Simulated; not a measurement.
# GaSi2P (zincblende [110] superlattice) (Pm): a band-gap study from PBEsol to G0W0 at the band limit

Wanted: the gap of GaSi2P (zincblende [110] superlattice) (Pm) by functionals, hybrids and G0W0, carried to the basis limit, with what remains uncertain.

Calculated with an electronic-structure code; density functionals, hybrids, G0W0, plane waves, PAW.

The structure was built from a prototype and need not be the compound's stable phase.

### Step 1. The structure

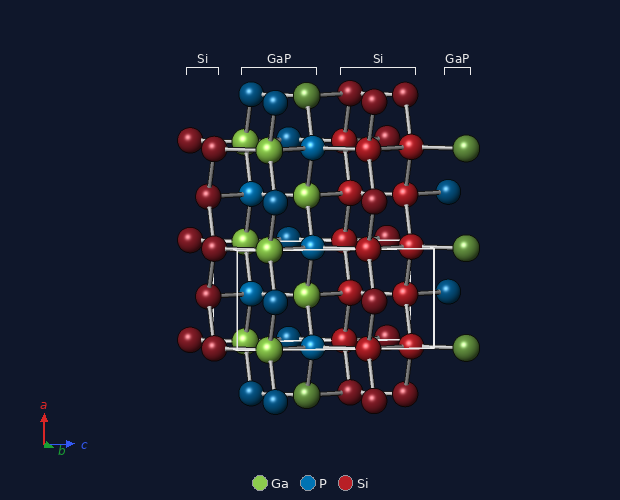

The starting structure, seen from the side, with the c axis across the page (gallium green, phosphorus blue, silicon red). 2×1×1 cells are drawn. Some periodic images of atoms are drawn too.

The start is a generated structure, not a measured one.

### Step 2. Relaxing the structure

A relaxation at this level of theory: leftover forces would pass straight into the levels.

This step: DFT, PBEsol, plane waves, PAW; PAW set soft_1.

Contents of input.yaml:

```yaml
crystal:
  lattice:
    - [3.8458194326, 0.0, 0.0]
    - [0.0, 5.43881, 0.0]
    - [0.0, 0.0, 7.6916743988]
  atoms:
    - { symbol: Ga, position: [0.0, 0.0, 0.1244626607] }
    - { symbol: P, position: [0.5, 0.25, 0.1244626607] }
    - { symbol: Ga, position: [0.5, 0.5, 0.3755373393] }
    - { symbol: P, position: [0.0, 0.75, 0.3755373393] }
    - { symbol: Si, position: [0.0, 0.0, 0.626612018] }
    - { symbol: Si, position: [0.5, 0.25, 0.626612018] }
    - { symbol: Si, position: [0.5, 0.5, 0.8755373393] }
    - { symbol: Si, position: [0.0, 0.75, 0.8755373393] }
kpoints:
  mp_grid: { grid: [6, 4, 4] }
hamiltonian:
  xc: pbesol
  pseudopotentials: { kind: paw, paw: { folder: soft_1 }, xc_functional: pbe }
scf:
  occupations: { method: fermi_dirac, width: 0.02 }
relax:
  f_tol: 0.015
  max_steps: 100
  cell: {}
output:
  write_density: true
  write_potential: true
  elf: true
  volumetric_format: npy
```

Run with:

```sh
dft run input.yaml --threads 4 --pin off --max-ram 17510MiB --backend cpu --events-out ev --progress --plain --runs-dir out
```

Numbers of over 12 decimals in the logs are rounded to 6 here.

What it wrote:

```text
Engine: dft, aarch64-unknown-linux-gnu
Pseudopotentials: kind: paw
Pseudopotential: Ga, paw, valence charge 13, recommended cutoff 420 eV (normal), soft_1/Ga.paw
Pseudopotential: P, paw, valence charge 5, recommended cutoff 420 eV (normal), soft_1/P.paw
Pseudopotential: Si, paw, valence charge 4, recommended cutoff 420 eV (normal), soft_1/Si.paw
Functional definition: PBEsol
  exchange = pbesol_x
  correlation = pbesol_c
Crystal: 8 atoms, lattice volume = 160.884 Å³
Basis set: ecut = 420 eV, 3123 PW (Γ), exchange–correlation on 54×80×108 points (8 copies of the dense FFT grid, shifted against one another)
Bands: 34, of which v1, the nominal top of the filled ones, is band 26 counted from 1 (25 counted from 0)
Symmetry: 2 space group operations
Space group: Pm (ITA 6), of the structure as read, at distance tolerance 5.4e-5 Å
k-points: 40 of 96 (time reversal used)
Non-local potential: Ga, projectors of the file, l = 0: 2, l = 1: 2, l = 2: 3, l = 3: 1
Non-local potential: P, projectors of the file, l = 0: 2, l = 1: 2, l = 2: 1
Non-local potential: Si, projectors of the file, l = 0: 2, l = 1: 2, l = 2: 1
PAW form: soft (Blöchl's): semilocal exchange-correlation on the pseudo side does not see the compensation charge
PAW frozen core: Ga, regenerated for the run's functional, and the local potential with it (the file was generated under x = pbe(κ = 0.804, μ = 0.219515), c = pbe(β = 0.066725))
PAW frozen core: P, regenerated for the run's functional, and the local potential with it (the file was generated under x = pbe(κ = 0.804, μ = 0.219515), c = pbe(β = 0.066725))
PAW frozen core: Si, regenerated for the run's functional, and the local potential with it (the file was generated under x = pbe(κ = 0.804, μ = 0.219515), c = pbe(β = 0.066725))
PAW one-centre angular grid: Ga, 590 points (default); XC on 64 Gauss nodes
PAW one-centre angular grid: P, 110 points (default); XC on 64 Gauss nodes
PAW one-centre angular grid: Si, 110 points (default); XC on 64 Gauss nodes
Initial density: superposition of atomic densities (chi_scale 0.1, normalization cell, long waves kept (reshape's long-wave potential 0.06 eV rms))
Initial wavefunctions: pseudopotential atomic-orbital guess
Functional: x = pbesol(κ = 0.804, μ = 0.123457), c = pbesol(β = 0.046)
SCF iter   1: F=—  HF=-11454.585196 eV  |F-HF|=—  |Δ(HF+E_count)|=         —  Δρ=4.53e-2  dr2=3.07e0  ethr=3.10e-3  ⟨swp⟩=8.9  Hψ=7372  notcnv=0
preconditioner: auto → Resta (q_TF=auto, 2.260 Å⁻¹)  ε∞=4.2  [insulator: Δε(μ)=1.044 eV  Ē_g=11.717 eV  σ=0.020 eV  W_gap=1.00  n_scr=32 (ndim 8)  ℏωp=21.1 eV  f_vac=0.000  D(μ)=0.00/eV (n_scr^D=0)  ε∞_Penn≈4.2]
[...]
SCF converged after 5 iterations
Free energy (F): -11453.883879 eV
Harris-Foulkes:  -11453.883879 eV  (|F-HF|=2.00e-11)
Internal energy: -11453.883879 eV  (E = F + TS)
E sigma→0 (E₀):  -11453.883879 eV
Fermi energy:    7.138376 eV
--- Per-component energies (eV) ---
  E_band       = -111.464576
  E_kinetic    = 524.222201
  E_local      = -4167.413729  (includes V_loc(G=0)·N_el)
  E_nonlocal   = -27.966781
  E_hartree    = 2410.217292
  E_xc         = -494.193398
  E_vxc        = -426.148032  (∫ρ·V_xc dr)
  E_paw        = -6980.712986  (= ΣΔE_a)
  E_vpaw       = -834.592315  (= ΣTr[D̂ρ^β])
  E_aug_tail   = -0.000261  (compensation charges beyond the density's cutoff)
  E_ewald      = -2719.980611
  E_core_change = 1.944393  (= ΣΔE_core)
  E_smearing   = -0.000000  (= −TS)
  E_closure    = -0.000000  (closes the sum)
  Σ components = -11453.883879   (vs F -11453.883879, Δ=0.00e0)
--- Forces (eV/Å), atoms counted from 1 ---
  atom   1  Ga     0.00000000    -0.00053470    -0.00255841
  atom   2  P      0.00000000    -0.00009855     0.00184820
  atom   3  Ga     0.00000000    -0.00052034     0.00256959
  atom   4  P      0.00000000    -0.00008062    -0.00185778
  atom   5  Si     0.00000000    -0.00037460    -0.00010908
  atom   6  Si     0.00000000     0.00098443    -0.00013304
  atom   7  Si     0.00000000    -0.00035704     0.00007377
  atom   8  Si     0.00000000     0.00098177     0.00016672
  max |Σ_I F_I| component: 3.52e-7 eV/Å
--- Stress (GPa, compression-positive) ---
        0.023226       0.000000       0.000000
        0.000000       0.009297       0.000055
        0.000000       0.000055      -0.014764
  P = ⅓ Tr σ = 0.0059 GPa (0.059 kbar)
--- Band table (eV; the first three rows and the last of 40) ---
  k-point 0: bands = [... 22 lower, 5.3997, 6.6078, 6.7042, 6.7380, 7.5830, 7.7250, 8.8208, 9.4865, ... 4 higher]
  k-point 1: bands = [... 22 lower, 5.5512, 5.8863, 6.2223, 6.6647, 7.7429, 8.7400, 8.7712, 9.5309, ... 4 higher]
  k-point 2: bands = [... 22 lower, 5.0132, 5.3670, 6.2442, 6.5046, 7.9197, 8.4114, 9.6423, 9.7575, ... 4 higher]
  k-point 39: bands = [... 22 lower, 4.4324, 4.4324, 4.7441, 4.7441, 9.6459, 9.6459, 9.9373, 9.9373, ... 4 higher]
--- Relaxed structure (5 steps of the walk, 5 accepted, 1 SCFs on fresh bases) ---
  F+E_penalty+E_count = -11453.88387911 eV   max|allowed force component| = 2.570e-3 eV/Å   (the final SCF, on the basis selected at the relaxed cell)
  cell:  # Å, volume = 160.5276 Å³
    - [3.842152, 0.0, 0.0]
    - [0.0, 5.437524, -2.7722892555425163e-6]
    - [0.0, -3.92062717633539e-6, 7.683764]
  atoms:
    - { symbol: Ga, position: [0.0, 0.010550, 0.119567] }
    - { symbol: P, position: [0.5, 0.265858, 0.126307] }
    - { symbol: Ga, position: [0.5, 0.510550, 0.381507] }
    - { symbol: P, position: [0.0, 0.765858, 0.374768] }
    - { symbol: Si, position: [0.0, -0.012435, 0.625189] }
    - { symbol: Si, position: [0.5, 0.236027, 0.627520] }
    - { symbol: Si, position: [0.5, 0.487565, 0.875886] }
    - { symbol: Si, position: [0.0, 0.736027, 0.873555] }
```

Run time: 29 s. Hardware: 4 threads of Arm Neoverse V2, shared host; peak memory 0.54 GiB; 1.9 min of CPU time.

Step by step:

| step | energy less that of the first step (eV) | largest force component (eV/Å) | pressure (GPa) | volume (Å³) |
| --- | --- | --- | --- | --- |
| 1 | 0.0000 | 0.7367 | -0.16 | 160.88 |
| 2 | -0.1131 | 0.3124 | -0.14 | 160.65 |
| 3 | -0.1265 | 0.0315 | 0.04 | 160.46 |
| 4 | -0.1273 | 0.0153 | -0.01 | 160.56 |
| 5 | -0.1274 | 0.0026 | 0.01 | 160.53 |
| 6* | -0.1274 | 0.0026 | 0.01 | 160.53 |

Relaxation steps marked * repeat the geometry before them on a plane-wave basis chosen anew for their cell, so energy and pressure can jump there.

The run keeps the 2 symmetry operations that it works with, so distortions that break them were not tested.

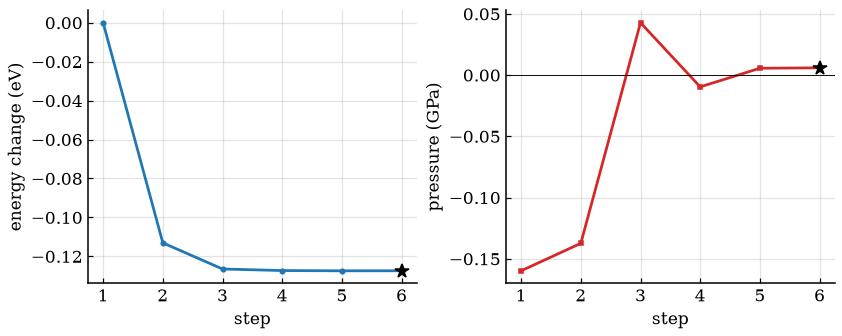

Energy and pressure along the relaxation. Stars mark steps on a basis chosen anew.

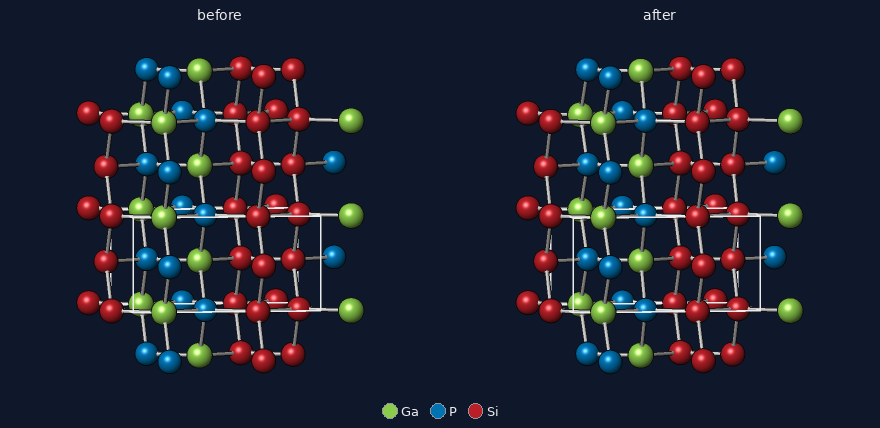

The structure before and after the relaxation, drawn at the same scale.

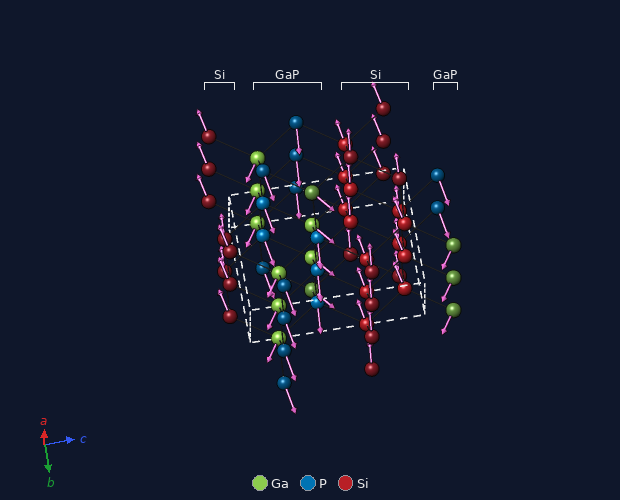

Displacements in the relaxation, exaggerated, measured against the changing cell; the longest in the cell stands for 0.09 Å. 2×1×1 cells are drawn. Some periodic images of atoms are drawn too.

| cell as run | before | after | change |
| --- | --- | --- | --- |
| a (Å) | 3.846 | 3.842 | -0.1 % |
| b (Å) | 5.439 | 5.438 | -0.0 % |
| c (Å) | 7.692 | 7.684 | -0.1 % |
| volume (Å³/atom) | 20.11 | 20.07 | -0.2 % |

The atoms that moved most (Å, as changes of fractional coordinates times the final cell):

| atom | dx | dy | dz | length |
| --- | --- | --- | --- | --- |
| P2 | 0.000 | 0.086 | 0.014 | 0.087 |
| P4 | 0.000 | 0.086 | -0.006 | 0.086 |
| Si8 | 0.000 | -0.076 | -0.015 | 0.077 |
| Si6 | 0.000 | -0.076 | 0.007 | 0.076 |
| Ga3 | 0.000 | 0.057 | 0.046 | 0.073 |
| Ga1 | 0.000 | 0.057 | -0.038 | 0.069 |
| Si5 | 0.000 | -0.068 | -0.011 | 0.068 |
| Si7 | 0.000 | -0.068 | 0.003 | 0.068 |

### Step 3. PBEsol bands

Levels along a band path, at the cheap level, show where the edges lie and whether the meshes to come will hold them.

Contents of input.yaml:

```yaml
crystal:
  lattice:
    - [3.8421518345, 0.0, 0.0]
    - [0.0, 5.4375237944, -2.7723e-06]
    - [0.0, -3.9206e-06, 7.6837636921]
  atoms:
    - { symbol: Ga, position: [0.0, 0.0105496704, 0.1195673502] }
    - { symbol: P, position: [0.5, 0.265858094, 0.1263065093] }
    - { symbol: Ga, position: [0.5, 0.5105497565, 0.3815072346] }
    - { symbol: P, position: [0.0, 0.7658580403, 0.374768288] }
    - { symbol: Si, position: [0.0, -0.0124346698, 0.6251886117] }
    - { symbol: Si, position: [0.5, 0.2360271927, 0.62751969] }
    - { symbol: Si, position: [0.5, 0.4875649328, 0.8758864662] }
    - { symbol: Si, position: [0.0, 0.736026983, 0.8735545645] }
kpoints:
  mp_grid: { grid: [6, 4, 4] }
  band_path:
    path:
      - [0.0, 0.0, 0.0]
      - [-0.5, 0.0, 0.0]
      - [-0.5, 0.0, 0.5]
      - [0.0, 0.0, 0.5]
      - [0.0, 0.0, 0.0]
      - [0.0, -0.5, 0.5]
      - [-0.5, -0.5, 0.5]
      - [-0.5, 0.0, 0.0]
      - [-0.5, -0.5, 0.0]
      - [0.0, -0.5, 0.0]
      - [0.0, 0.0, 0.0]
    npoints: 10
hamiltonian:
  xc: pbesol
  pseudopotentials: { kind: paw, paw: { folder: soft_1 }, xc_functional: pbe }
scf:
  occupations: { method: fermi_dirac, width: 0.02 }
  n_extra_bands: 6
output:
  eigenvalues: true
  forces: true
  stress: true
  write_density: true
  write_potential: true
  elf: true
  volumetric_format: npy
```

What it wrote:

```text
Warning: the atoms were moved onto the symmetric positions of the space group found under crystal.symmetry.tolerance 1.0e-5 (fractional; no operation is sought that the atoms, as they stand in a round, miss by more than twice it, and no atom is moved by as much as it), and the run uses the moved positions. Before a round's move an operation carried an atom to 3.75e-6 Å from where it should land, the largest such dist [...]
[...]
Crystal: 8 atoms, lattice volume = 160.528 Å³
Basis set: ecut = 420 eV, 3115 PW (Γ), exchange–correlation on 54×80×108 points (8 copies of the dense FFT grid, shifted against one another)
Bands: 32, of which v1, the nominal top of the filled ones, is band 26 counted from 1 (25 counted from 0)
Symmetry: 4 space group operations
[...]
k-points: 36 of 96 (time reversal used)
[...]
SCF iter   1: F=—  HF=-11454.713452 eV  |F-HF|=—  |Δ(HF+E_count)|=         —  Δρ=4.54e-2  dr2=3.08e0  ethr=3.10e-3  ⟨swp⟩=9.2  Hψ=6295  notcnv=0
[...]
SCF iter   8: F=-11453.883879 eV  HF=-11453.883879 eV  |F-HF|=5.98e-8  |Δ(HF+E_count)|=   1.22e-6  Δρ=6.74e-6  dr2=5.64e-8  ethr=1.92e-10  ⟨swp⟩=20.3  Hψ=10306  notcnv=0
SCF 1 converged in 8 iterations: F = -11453.883879 eV  dr2 = 5.64e-8
[...]
NSCF: frozen V_eff on 101 k-points
SCF converged after 8 iterations
Free energy (F): -11453.883879 eV
[...]
Internal energy: -11453.883879 eV  (E = F + TS)
E sigma→0 (E₀):  -11453.883879 eV
Fermi energy:    7.138358 eV
[...]
--- Forces (eV/Å), atoms counted from 1 ---
  atom   1  Ga    -0.00000000    -0.00053193    -0.00256107
  atom   2  P      0.00000000    -0.00008575     0.00186042
  atom   3  Ga    -0.00000000    -0.00053193     0.00256107
  atom   4  P      0.00000000    -0.00008575    -0.00186042
  atom   5  Si    -0.00000000    -0.00033898    -0.00009156
  atom   6  Si    -0.00000000     0.00097830    -0.00016954
  atom   7  Si    -0.00000000    -0.00033898     0.00009156
  atom   8  Si    -0.00000000     0.00097830     0.00016954
  max |Σ_I F_I| component: 4.33e-5 eV/Å
--- Stress (GPa, compression-positive) ---
        0.023406      -0.000000       0.000000
       -0.000000       0.009480       0.000000
        0.000000       0.000000      -0.014545
  P = ⅓ Tr σ = 0.0061 GPa (0.061 kbar)
--- Band table (eV; the first three rows and the last of 36) ---
  k-point 0: bands = [... 22 lower, 5.3997, 6.6078, 6.7042, 6.7380, 7.5829, 7.7250, 8.8207, 9.4864, ... 2 higher]
  k-point 1: bands = [... 22 lower, 5.5512, 5.8862, 6.2223, 6.6647, 7.7428, 8.7400, 8.7712, 9.5309, ... 2 higher]
  k-point 2: bands = [... 22 lower, 5.0132, 5.3670, 6.2442, 6.5046, 7.9197, 8.4114, 9.6422, 9.7575, ... 2 higher]
  k-point 35: bands = [... 22 lower, 4.4324, 4.4324, 4.7441, 4.7441, 9.6459, 9.6459, 9.9373, 9.9373, ... 2 higher]
```

The job ended after 11 s (4 threads; peak memory 0.64 GiB).

Numbers from this step:

| Quantity | Value |
| --- | --- |
| pressure | 0.006114 GPa |
| filled bands | 26 |
| gap | 0.7755 eV |
| valence top at | Γ |
| conduction bottom at | k = (0.000, -0.150, 0.000) |
| least direct gap | 0.8450 eV |

The gap is indirect, with the least direct gap 0.07 eV higher.

The electronic bands at the labelled points (eV, zero at the top of the highest nominally filled band):

| point | band 23 | band 24 | band 25 | band 26 | band 27 | band 28 | band 29 | band 30 |
| --- | --- | --- | --- | --- | --- | --- | --- | --- |
| Γ | -1.34 | -0.13 | -0.03 | 0.00 | 0.84 | 0.99 | 2.08 | 2.75 |
| Z | -2.95 | -2.95 | -1.13 | -1.13 | 0.83 | 0.83 | 0.98 | 0.98 |
| D | -2.86 | -2.86 | -2.38 | -2.38 | 2.03 | 2.03 | 2.08 | 2.08 |
| B | -1.72 | -1.37 | -0.49 | -0.23 | 1.18 | 1.67 | 2.90 | 3.02 |
| Γ | -1.34 | -0.13 | -0.03 | 0.00 | 0.84 | 0.99 | 2.08 | 2.75 |
| A | -1.59 | -1.59 | -1.32 | -1.32 | 1.88 | 1.88 | 2.66 | 2.66 |
| E | -2.31 | -2.31 | -1.99 | -1.99 | 2.91 | 2.91 | 3.20 | 3.20 |
| Z | -2.95 | -2.95 | -1.13 | -1.13 | 0.83 | 0.83 | 0.98 | 0.98 |
| C2 | -1.23 | -1.23 | -1.21 | -1.21 | 1.41 | 1.41 | 3.54 | 3.54 |
| Y2 | -1.15 | -1.15 | -0.90 | -0.90 | 1.03 | 1.03 | 1.71 | 1.71 |
| Γ | -1.34 | -0.13 | -0.03 | 0.00 | 0.84 | 0.99 | 2.08 | 2.75 |

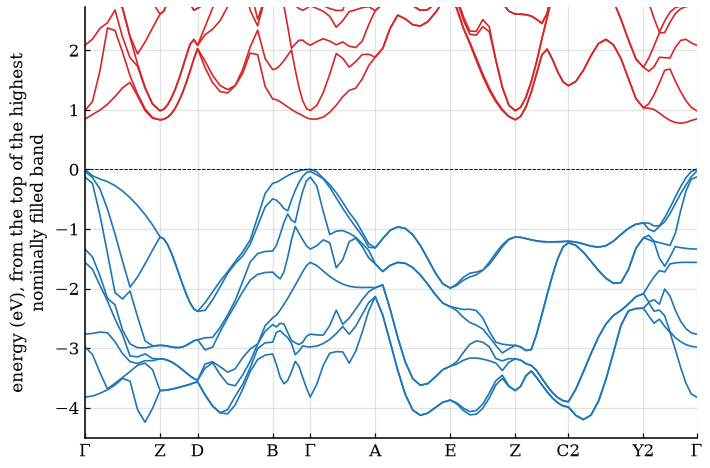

Electronic bands along the path; lines of filled and empty bands in two colours.

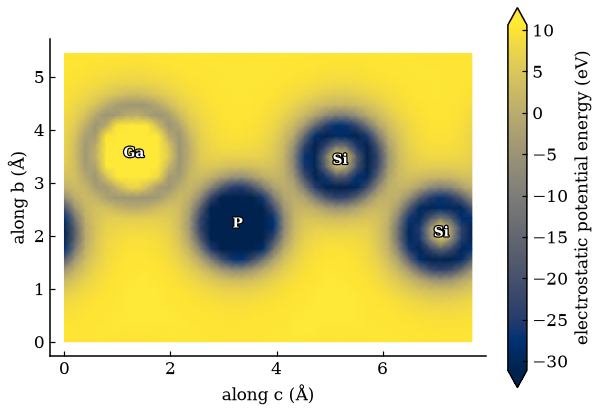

Electrostatic potential energy in the cb plane at fractional x = 0.000, with atoms of Ga and P and Si within 0.2 Å of it. With pseudopotentials it is smooth inside the atoms' cores, unlike the true potential. The map starts off the cell's origin, so that atoms lie inside it.

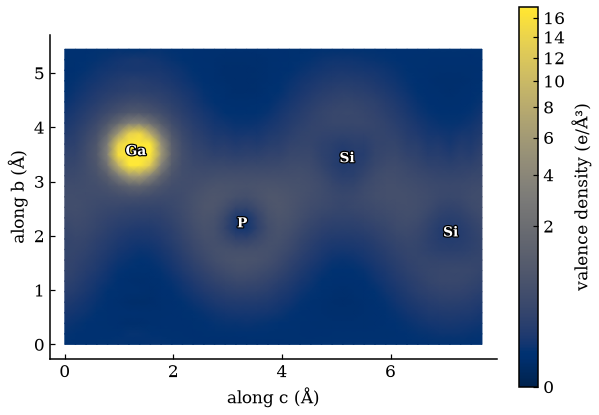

Valence density in the cb plane at fractional x = 0.000, with atoms of Ga and P and Si within 0.2 Å of it. It is the smooth field of the valence electrons, not physical close to the nuclei. The map starts off the cell's origin, so that atoms lie inside it. The colour scale is stretched toward low values.

### Step 4. PBEsol+SOC

The many-body steps leave out spin-orbit coupling, so its effect is taken from a two-component run, with twice the bands.

This step: DFT, PBEsol with spin-orbit coupling, plane waves, PAW; PAW set soft_1.

input.yaml, as its differences from that of step 3:

```diff
@@ -22,16 +22,17 @@
       - [0.0, 0.0, 0.5]
-      - [0.0, 0.0, 0.0]
       - [0.0, -0.5, 0.5]
       - [-0.5, -0.5, 0.5]
-      - [-0.5, 0.0, 0.0]
       - [-0.5, -0.5, 0.0]
       - [0.0, -0.5, 0.0]
-      - [0.0, 0.0, 0.0]
-    npoints: 10
+      - [0.0, -0.15, 0.0]
+    npoints: 1
 hamiltonian:
   xc: pbesol
-  pseudopotentials: { kind: paw, paw: { folder: soft_1 }, xc_functional: pbe }
+  pseudopotentials: { kind: paw_fr, paw: { folder: soft_1 }, xc_functional: pbe }
 scf:
   occupations: { method: fermi_dirac, width: 0.02 }
-  n_extra_bands: 6
+  n_extra_bands: 12
+magnetization:
+  noncollinear: true
+  spin_orbit: true
 output:
@@ -40,5 +41 @@
   stress: true
-  write_density: true
-  write_potential: true
-  elf: true
-  volumetric_format: npy
```

What it wrote:

```text
[...]
non-collinear run that drives no moment, with spin-orbit: no starting moment large enough to seed its density (crystal.atoms[].spin), no starting occupations that ask for one, no magnetisation constraint and no magnetic field, so the semilocal B_xc is pinned to zero
Crystal: 8 atoms, lattice volume = 160.528 Å³
[...]
k-point 0: bands = [... 48 lower, 6.7033, 6.7033, 6.7498, 6.7498, 7.5828, 7.5828, 7.7249, 7.7249, ... 8 higher]
  k-point 1: bands = [... 48 lower, 6.2125, 6.2300, 6.6646, 6.6661, 7.7424, 7.7428, 8.7386, 8.7411, ... 8 higher]
  k-point 2: bands = [... 48 lower, 6.2442, 6.2442, 6.5043, 6.5043, 7.9194, 7.9194, 8.4113, 8.4113, ... 8 higher]
  k-point 35: bands = [... 48 lower, 4.7436, 4.7436, 4.7440, 4.7440, 9.6425, 9.6425, 9.6486, 9.6486, ... 8 higher]
[key lines of the parts left out:]
SCF converged after 9 iterations
Magnetization: |M| = 0.0000 μB,  M = (+0.0000, +0.0000, +0.0000) μB
Free energy (F): -11454.050757 eV
Fermi energy:    7.143221 eV
P = ⅓ Tr σ = -0.0026 GPa (-0.026 kbar)
```

The job ended after 35 s (4 threads; peak memory 1.4 GiB).

This step gave:

```yaml
pressure: -0.002590 GPa
gap: 0.7635 eV
valence_top_at: Γ
conduction_bottom_at: k = (0.000, -0.150, 0.000)
least_direct_gap: 0.8330 eV
```

The gap stands −0.01 eV against PBEsol.

(Part 1 of 2 ends here.)

[Paths, hosts, dates, memory and timing lines, banners, echoed tables and standing remarks are left out of the program output.]

[Logs are printed without paths, hosts, clocks, repeated set-up lines and the standing remarks that a program may print on its own settings, such as how far it seeks lower states.]

[Runs of the session that timed out or met a known fault of the program may be left out.]

[Cells called generated may have been cut or substituted from an entry of the Crystallography Open Database or the Materials Project.]

[Hosts, paths, dates, database ids (printed as entryN), source tags and the programs' standing remarks are cut or masked in the printed files.]
